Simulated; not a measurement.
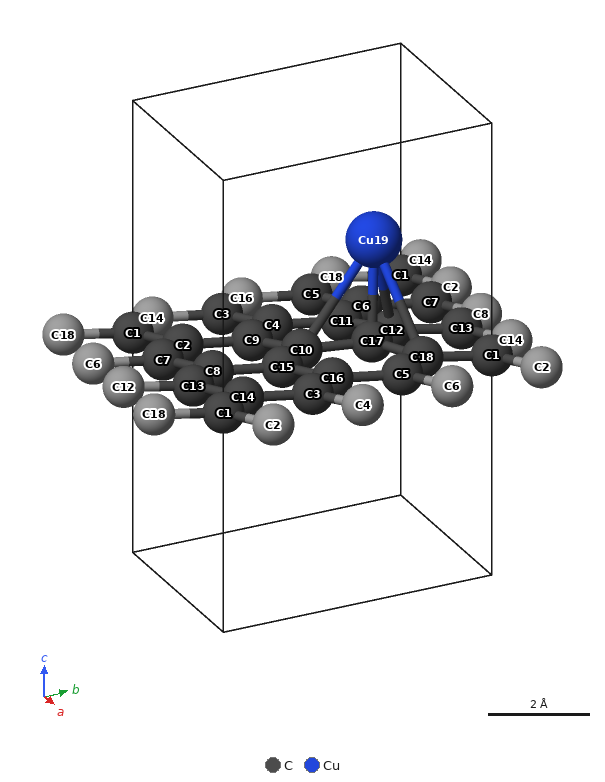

**Figure 1.** The structure as given in the input (ball-and-stick view of the cell of the calculation, with the vacuum cut short, seen slightly off an axis; neighbours outside the cell are drawn fainter; atoms are numbered from 1 in the order of the input).

Nudged elastic band of CuC18 (part 1 of 3)

CuC18 (slab, 19 atoms in the cell), computed with DFT PBE, scalar-relativistic, plane waves, PAW, spin-polarised.

The run did not end well. It belongs to a series of runs on one base structure; here: band between the two ends. Figures and captions count atoms from 1; the log counts them from 0 in places.

The input:
```yaml
crystal:
  lattice:
    - [7.398, 0.0, 0.0]
    - [-3.699, 6.406856, 0.0]
    - [0.0, 0.0, 13.0]
  atoms:
    - { symbol: C, position: [0.00051846, 0.00055798, 0.07575496] }
    - { symbol: C, position: [0.22231326, 0.11102699, 0.07486586] }
    - { symbol: C, position: [-3.205e-05, 0.33337423, 0.07525392] }
    - { symbol: C, position: [0.2220416, 0.44435113, 0.07557915] }
    - { symbol: C, position: [0.00045584, 0.66668393, 0.07587096] }
    - { symbol: C, position: [0.22233695, 0.7780279, 0.07507329] }
    - { symbol: C, position: [0.33331101, 3.044e-05, 0.07541826] }
    - { symbol: C, position: [0.55531368, 0.11100398, 0.07506958] }
    - { symbol: C, position: [0.33278624, 0.33282554, 0.07575243] }
    - { symbol: C, position: [0.55444361, 0.44209479, 0.07906388] }
    - { symbol: C, position: [0.3326201, 0.66665834, 0.07619624] }
    - { symbol: C, position: [0.55437634, 0.77896155, 0.08012459] }
    - { symbol: C, position: [0.66668308, 0.0007223, 0.07619278] }
    - { symbol: C, position: [0.88899006, 0.11130067, 0.07557573] }
    - { symbol: C, position: [0.6666573, 0.33288716, 0.07586488] }
    - { symbol: C, position: [0.88893063, 0.44440942, 0.07567001] }
    - { symbol: C, position: [0.66683819, 0.66649273, 0.08566355] }
    - { symbol: C, position: [0.89124488, 0.77889527, 0.07907704] }
    - { symbol: Cu, position: [0.65640633, 0.67746936, 0.24254869], spin: 0.06 }
magnetization:
  spin_polarized: true
basis:
  ecutwfc: 420.0
kpoints:
  mp_grid: { grid: [2, 2, 1] }
hamiltonian:
  xc: pbe
scf:
  occupations: { method: fermi_dirac, width: 0.05 }
  lower_state_search: "off"
neb:
  images: 5
  f_tol: 0.03
  initial_path: linear
  max_iterations: 29
  optimiser: lbfgs
  spring: 10.0
  final_atoms:
    - { symbol: C, position: [0.00045584, 1.726e-05, 0.07587096] }
    - { symbol: C, position: [0.22233695, 0.11136123, 0.07507329] }
    - { symbol: C, position: [0.00051846, 0.33389131, 0.07575496] }
    - { symbol: C, position: [0.22231326, 0.44436032, 0.07486586] }
    - { symbol: C, position: [-3.205e-05, 0.66670756, 0.07525392] }
    - { symbol: C, position: [0.2220416, 0.77768446, 0.07557915] }
    - { symbol: C, position: [0.3326201, -8.33e-06, 0.07619624] }
    - { symbol: C, position: [0.55437634, 0.11229488, 0.08012459] }
    - { symbol: C, position: [0.33331101, 0.33336377, 0.07541826] }
    - { symbol: C, position: [0.55531368, 0.44433731, 0.07506958] }
    - { symbol: C, position: [0.33278624, 0.66615887, 0.07575243] }
    - { symbol: C, position: [0.55444361, 0.77542812, 0.07906388] }
    - { symbol: C, position: [0.66683819, -0.00017394, 0.08566355] }
    - { symbol: C, position: [0.89124488, 0.1122286, 0.07907704] }
    - { symbol: C, position: [0.66668308, 0.33405563, 0.07619278] }
    - { symbol: C, position: [0.88899006, 0.444634, 0.07557573] }
    - { symbol: C, position: [0.6666573, 0.66622049, 0.07586488] }
    - { symbol: C, position: [0.88893063, 0.77774275, 0.07567001] }
    - { symbol: Cu, position: [0.65640633, 1.01080269, 0.24254869] }
  order_check: true
```

Hardware: 2 threads of Intel Xeon (Sapphire Rapids), 16 GiB of memory available, shared host.

Launched with:
```bash
dft run input.yaml --threads 2 --pin off --max-ram 5120MiB --backend cpu --events-out ev --progress --plain --runs-dir out
```

What the program printed:
```
Warning: neb: disabling space-group detection — the band's intermediate images generally break the endpoint symmetry, so no spatial operation reduces the k-mesh or symmetrises the density, except that a semilocal band can use its path's symmetry ahead of convergence; time reversal is kept, so that k and −k are solved as one point where they differ and the mesh holds both, and exact exchange and, on two spinor components, a DFT+U term hold to it where the run has them: on two components no moment then forms, and a state that bears one, which a typed moment (crystal.atoms[].spin; refused beside efield: under a hybrid functional) reaches, can lie lower, under hf by electronvolts; crystal.symmetry.detect: false (a key that needs symmetry detection or time reversal refuses this as the deck is read) with time_reversal: false beside it drops time reversal too
Engine: dft, x86_64-unknown-linux-gnu
Pseudopotentials: kind: paw
Pseudopotential: C, paw, valence charge 4, recommended cutoff 420 eV (normal), C.paw
Pseudopotential: Cu, paw, valence charge 19, recommended cutoff 420 eV (normal), Cu.paw
Functional definition: PBE
  parameter kappa = 0.804
  parameter beta = 0.06672455060314922
  exchange = pbe_x(kappa = kappa, mu = beta*pi^2/3)
  correlation = pbe_c(beta = beta)
parallel-image band execution: 2 concurrent image workers
NEB image 0
Crystal: 19 atoms, lattice volume = 616.173 Å³
Basis set: ecut = 420 eV, 12055 PW (Γ), exchange–correlation on 100×100×180 points (8 copies of the dense FFT grid, shifted against one another)
Bands: 65, of which v1, the nominal top of the filled ones, is band 46 counted from 1 (45 counted from 0)
Symmetry: 1 space group operations
k-points: 4
Non-local potential: C, projectors of the file, l = 0: 2, l = 1: 2, l = 2: 1
Non-local potential: Cu, projectors of the file, l = 0: 3, l = 1: 2, l = 2: 3, l = 3: 1
PAW form: soft (Blöchl's): semilocal exchange-correlation on the pseudo side does not see the compensation charge
PAW one-centre angular grid: C, 110 points (default); XC on 64 Gauss nodes
PAW one-centre angular grid: Cu, 590 points (default); XC on 64 Gauss nodes
Initial density: superposition of atomic densities (neutral atoms: chi_scale 0, normalization atom)
Starting moments: Σ|m| = 0.06 μB on 1 of 19 sites
Initial wavefunctions: pseudopotential atomic-orbital guess
Functional: x = pbe(κ = 0.804, μ = 0.2195149727645171), c = pbe(β = 0.06672455060314922)
SCF iter   1: F=—  HF=-11157.749161 eV  |F-HF|=—  |Δ(HF+E_count)|=         —  Δρ=1.42e-1 (↑1.26e-1 ↓1.42e-1)  dr2=5.88e2  dr2_m=4.04e-1  M=0.473 μB ∫|m|=0.515 μB  β_m=1.00  ethr=3.10e-3  ⟨swp⟩=10.8  Hψ=2642  notcnv=0  defer=49
preconditioner: auto → LDOS  [metal: Δε(μ)=0.071 eV  Ē_g=14.749 eV  σ=0.050 eV  W_gap=0.33  n_scr=86 (ndim 8)  ℏωp=13.6 eV  f_vac=0.640  D(μ)=18.55/eV (n_scr^D=134)]
spin=Collinear: LDOS preconditioning applied to the charge; magnetization (m = ρ↑ − ρ↓) channel mixes plain (no charge-response kernel on spin).
SCF iter   2: F=—  HF=-11142.159534 eV  |F-HF|=—  |Δ(HF+E_count)|=    1.56e1  Δρ=2.78e-2 (↑2.78e-2 ↓2.22e-2)  dr2=1.58e1  dr2_m=3.87e-1  M=0.049 μB ∫|m|=0.098 μB  β_m=0.30  ethr=3.10e-3  ⟨swp⟩=9.1  Hψ=1629  notcnv=0  defer=55
preconditioner: auto → Resta (q_TF=auto, 1.984 Å⁻¹)  ε∞=2.0  [insulator: Δε(μ)=0.302 eV  Ē_g=13.970 eV  σ=0.050 eV  W_gap=0.90  n_scr=86 (ndim 8)  ℏωp=13.6 eV  f_vac=0.634  D(μ)=1.31/eV (n_scr^D=2)  ε∞_Penn≈2.0  vacuum switching on, ρ_ref=1.4e-2 e/Å³]
spin=Collinear: Resta preconditioning applied to the charge; magnetization (m = ρ↑ − ρ↓) channel mixes plain (no charge-response kernel on spin).
SCF iter   3: F=—  HF=-11154.241876 eV  |F-HF|=—  |Δ(HF+E_count)|=    1.21e1  Δρ=1.76e-1 (↑1.76e-1 ↓1.67e-1)  dr2=7.90e2  dr2_m=1.17e-1  M=0.078 μB ∫|m|=0.233 μB  β_m=0.30  ethr=3.10e-3  ⟨swp⟩=4.5  Hψ=1285  notcnv=0  defer=48
SCF iter   4: F=—  HF=-11138.251274 eV  |F-HF|=—  |Δ(HF+E_count)|=    1.60e1  Δρ=2.47e-2 (↑1.90e-2 ↓2.47e-2)  dr2=9.77e0  dr2_m=5.98e-2  M=0.609 μB ∫|m|=0.616 μB  β_m=1.00  ethr=3.10e-3  ⟨swp⟩=5.2  Hψ=1456  notcnv=0  defer=63
SCF iter   5: F=—  HF=-11138.085186 eV  |F-HF|=—  |Δ(HF+E_count)|=   1.66e-1  Δρ=1.03e-2 (↑1.03e-2 ↓8.78e-3)  dr2=8.11e-1  dr2_m=4.12e-1  M=0.095 μB ∫|m|=0.150 μB  β_m=0.30  ethr=3.10e-3  ⟨swp⟩=3.8  Hψ=1085  notcnv=0  defer=94
SCF iter   6: F=—  HF=-11138.337060 eV  |F-HF|=—  |Δ(HF+E_count)|=   2.52e-1  Δρ=1.35e-2 (↑1.35e-2 ↓3.96e-3)  dr2=1.41e0  dr2_m=1.79e-1  M=0.580 μB ∫|m|=0.615 μB  β_m=0.30  ethr=8.92e-4  ⟨swp⟩=3.8  Hψ=1060  notcnv=0  defer=96
SCF iter   7: F=—  HF=-11138.441326 eV  |F-HF|=—  |Δ(HF+E_count)|=   1.04e-1  Δρ=6.66e-3 (↑6.66e-3 ↓2.83e-3)  dr2=2.26e-1  dr2_m=1.11e-1  M=0.325 μB ∫|m|=0.391 μB  β_m=0.30  ethr=8.92e-4  ⟨swp⟩=3.4  Hψ=600  notcnv=0  defer=94
SCF iter   8: F=—  HF=-11138.566090 eV  |F-HF|=—  |Δ(HF+E_count)|=   1.25e-1  Δρ=5.22e-3 (↑5.22e-3 ↓1.42e-3)  dr2=8.46e-2  dr2_m=5.65e-2  M=0.502 μB ∫|m|=0.576 μB  β_m=0.30  ethr=2.48e-4  ⟨swp⟩=3.2  Hψ=652  notcnv=0  defer=94
Mixer restart at iter 8: flushing history
spin-set hold released at iteration 8 (site moments contracting): the magnetisation degrees of freedom join the quasi-Newton model from the next iteration; the mixer history was flushed
SCF iter   9: F=—  HF=-11138.571884 eV  |F-HF|=—  |Δ(HF+E_count)|=   5.79e-3  Δρ=2.91e-3 (↑2.29e-3 ↓2.91e-3)  dr2=7.58e-2  dr2_m=3.38e-2  M=0.614 μB ∫|m|=0.712 μB  β_m=0.35  ethr=9.30e-5  ⟨swp⟩=2.2  Hψ=874  notcnv=0  defer=94
SCF iter  10: F=—  HF=-11138.596000 eV  |F-HF|=—  |Δ(HF+E_count)|=   2.41e-2  Δρ=3.35e-3 (↑3.35e-3 ↓1.21e-3)  dr2=2.98e-1  dr2_m=1.99e-2  M=0.297 μB ∫|m|=0.438 μB  β_m=0.20  ethr=8.33e-5  ⟨swp⟩=3.4  Hψ=759  notcnv=0  defer=94  recentre
SCF iter  11: F=—  HF=-11138.577738 eV  |F-HF|=—  |Δ(HF+E_count)|=   1.83e-2  Δρ=1.91e-3 (↑1.91e-3 ↓1.24e-3)  dr2=2.45e-2  dr2_m=1.32e-2  M=0.608 μB ∫|m|=0.745 μB  β_m=0.15  ethr=8.33e-5  ⟨swp⟩=2.4  Hψ=553  notcnv=0  defer=94
SCF iter  12: F=—  HF=-11138.582627 eV  |F-HF|=—  |Δ(HF+E_count)|=   4.89e-3  Δρ=6.64e-4 (↑6.09e-4 ↓6.64e-4)  dr2=2.81e-4  dr2_m=2.23e-3  M=0.573 μB ∫|m|=0.760 μB  β_m=0.43  ethr=2.70e-5  ⟨swp⟩=2.2  Hψ=683  notcnv=0  defer=94
SCF iter  13: F=—  HF=-11138.585624 eV  |F-HF|=—  |Δ(HF+E_count)|=   3.00e-3  Δρ=4.12e-4 (↑4.12e-4 ↓2.80e-4)  dr2=2.26e-3  dr2_m=5.51e-4  M=0.629 μB ∫|m|=0.895 μB  β_m=0.47  ethr=3.09e-7  ⟨swp⟩=3.0  Hψ=984  notcnv=0  defer=94
SCF iter  14: F=—  HF=-11138.586251 eV  |F-HF|=—  |Δ(HF+E_count)|=   6.28e-4  Δρ=3.22e-4 (↑2.58e-4 ↓3.22e-4)  dr2=6.90e-4  dr2_m=4.39e-4  M=0.642 μB ∫|m|=0.952 μB  β_m=0.72  ethr=3.09e-7  ⟨swp⟩=2.0  Hψ=760  notcnv=0  defer=94
SCF iter  15: F=—  HF=-11138.587680 eV  |F-HF|=—  |Δ(HF+E_count)|=   1.43e-3  Δρ=2.65e-4 (↑2.65e-4 ↓2.28e-4)  dr2=1.82e-4  dr2_m=2.87e-4  M=0.668 μB ∫|m|=1.091 μB  β_m=0.86  ethr=3.09e-7  ⟨swp⟩=3.5  Hψ=1013  notcnv=0  defer=94
SCF iter  16: F=—  HF=-11138.588778 eV  |F-HF|=—  |Δ(HF+E_count)|=   1.10e-3  Δρ=2.50e-4 (↑8.87e-5 ↓2.50e-4)  dr2=2.77e-4  dr2_m=1.28e-4  M=0.695 μB ∫|m|=1.229 μB  β_m=0.53  ethr=2.00e-7  ⟨swp⟩=3.2  Hψ=968  notcnv=0  defer=94
SCF iter  17: F=—  HF=-11138.589194 eV  |F-HF|=—  |Δ(HF+E_count)|=   4.17e-4  Δρ=8.19e-5 (↑8.19e-5 ↓5.36e-5)  dr2=3.72e-5  dr2_m=2.02e-5  M=0.703 μB ∫|m|=1.338 μB  β_m=0.73  ethr=2.00e-7  ⟨swp⟩=3.4  Hψ=950  notcnv=0  defer=94
SCF iter  18: F=—  HF=-11138.589151 eV  |F-HF|=—  |Δ(HF+E_count)|=   4.37e-5  Δρ=5.30e-5 (↑4.73e-5 ↓5.30e-5)  dr2=2.27e-5  dr2_m=1.03e-5  M=0.704 μB ∫|m|=1.380 μB  β_m=0.78  ethr=4.09e-8  ⟨swp⟩=3.5  Hψ=1119  notcnv=0  defer=94
SCF iter  19: F=—  HF=-11138.589168 eV  |F-HF|=—  |Δ(HF+E_count)|=   1.71e-5  Δρ=3.61e-5 (↑3.46e-5 ↓3.61e-5)  dr2=2.98e-5  dr2_m=3.87e-6  M=0.696 μB ∫|m|=1.357 μB  β_m=0.77  ethr=2.50e-8  ⟨swp⟩=2.4  Hψ=764  notcnv=0  defer=94
SCF iter  20: F=—  HF=-11138.589163 eV  |F-HF|=—  |Δ(HF+E_count)|=   5.04e-6  Δρ=2.96e-5 (↑2.96e-5 ↓1.97e-5)  dr2=3.41e-6  dr2_m=3.00e-6  M=0.693 μB ∫|m|=1.348 μB  β_m=0.78  ethr=2.50e-8  ⟨swp⟩=2.0  Hψ=760  notcnv=0  defer=94
SCF iter  21: F=—  HF=-11138.589171 eV  |F-HF|=—  |Δ(HF+E_count)|=   8.64e-6  Δρ=1.13e-5 (↑1.13e-5 ↓7.97e-6)  dr2=9.96e-7  dr2_m=2.20e-7  M=0.692 μB ∫|m|=1.360 μB  β_m=0.72  ethr=3.74e-9  ⟨swp⟩=3.5  Hψ=904  notcnv=0  defer=94
SCF iter  22: F=—  HF=-11138.589172 eV  |F-HF|=—  |Δ(HF+E_count)|=   4.94e-7  Δρ=4.97e-6 (↑2.60e-6 ↓4.97e-6)  dr2=1.90e-7  dr2_m=2.12e-8  M=0.692 μB ∫|m|=1.364 μB  β_m=0.63  ethr=1.09e-9  ⟨swp⟩=2.9  Hψ=802  notcnv=0  defer=94
iter 23 did not close the SCF: its close was put off for a magnetic moment that had not settled (scf_convergence_deferred on its scf_iter line)
SCF iter  23: F=-11138.589172 eV  HF=-11138.589172 eV  |F-HF|=6.64e-8  |Δ(HF+E_count)|=   1.12e-8  Δρ=1.57e-6 (↑1.57e-6 ↓8.76e-7)  dr2=8.69e-8  dr2_m=5.14e-9  M=0.692 μB ∫|m|=1.364 μB  β_m=0.60  ethr=1.10e-10  ⟨swp⟩=4.0  Hψ=1477  notcnv=0
iter 24 did not close the SCF: its close was put off for a magnetic moment that had not settled (scf_convergence_deferred on its scf_iter line)
SCF iter  24: F=-11138.589172 eV  HF=-11138.589172 eV  |F-HF|=1.93e-9  |Δ(HF+E_count)|=   3.51e-9  Δρ=8.10e-7 (↑6.13e-7 ↓8.10e-7)  dr2=4.61e-9  dr2_m=2.08e-9  M=0.692 μB ∫|m|=1.363 μB  β_m=0.63  ethr=9.54e-11  ⟨swp⟩=2.0  Hψ=1254  notcnv=0
iter 25 did not close the SCF: its close was put off for a magnetic moment that had not settled (scf_convergence_deferred on its scf_iter line)
[...]
  greatest PAW one-centre occupation: 1.000 electrons in one spin orbital (limit 2), on the Cu atom at site 18 (counted from 0), in its partial waves of l = 0
NSCF: frozen V_eff on 4 k-points
NEB image 6
preconditioner: auto → LDOS  [metal: Δε(μ)=0.070 eV  Ē_g=14.747 eV  σ=0.050 eV  W_gap=0.33  n_scr=86 (ndim 8)  ℏωp=13.6 eV  f_vac=0.640  D(μ)=18.57/eV (n_scr^D=134)]
spin=Collinear: LDOS preconditioning applied to the charge; magnetization (m = ρ↑ − ρ↓) channel mixes plain (no charge-response kernel on spin).
preconditioner: auto → Resta (q_TF=auto, 1.984 Å⁻¹)  ε∞=2.0  [insulator: Δε(μ)=0.313 eV  Ē_g=13.960 eV  σ=0.050 eV  W_gap=0.91  n_scr=86 (ndim 8)  ℏωp=13.6 eV  f_vac=0.634  D(μ)=1.19/eV (n_scr^D=2)  ε∞_Penn≈2.0  vacuum switching on, ρ_ref=1.4e-2 e/Å³]
spin=Collinear: Resta preconditioning applied to the charge; magnetization (m = ρ↑ − ρ↓) channel mixes plain (no charge-response kernel on spin).
Mixer restart at iter 8: flushing history
spin-set hold released at iteration 8 (site moments contracting): the magnetisation degrees of freedom join the quasi-Newton model from the next iteration; the mixer history was flushed
NSCF: frozen V_eff on 4 k-points
NEB end point (image 0): max|allowed force component| = 1.090e-2 eV/Å (the criterion of neb.relax_end_points is 1.000e-2)
NEB end point (image 6): max|allowed force component| = 1.090e-2 eV/Å (the criterion of neb.relax_end_points is 1.000e-2)
NEB image 1
preconditioner: auto → LDOS  [metal: Δε(μ)=0.053 eV  Ē_g=14.764 eV  σ=0.050 eV  W_gap=0.25  n_scr=86 (ndim 8)  ℏωp=13.6 eV  f_vac=0.640  D(μ)=19.22/eV (n_scr^D=134)]
spin=Collinear: LDOS preconditioning applied to the charge; magnetization (m = ρ↑ − ρ↓) channel mixes plain (no charge-response kernel on spin).
Mixer restart at iter 16: flushing history
spin-set hold released at iteration 16 (site moments' squared step at or under half its running peak, from the soft ceiling on): the magnetisation degrees of freedom join the quasi-Newton model from the next iteration; the mixer history was flushed
```

Cost: the PBE path search behind this (19 atoms in its input) lasted 35 min of wall time on 2 threads of Intel Xeon Platinum 8488C (Sapphire Rapids). The machine was shared with other jobs. The program was a development build.
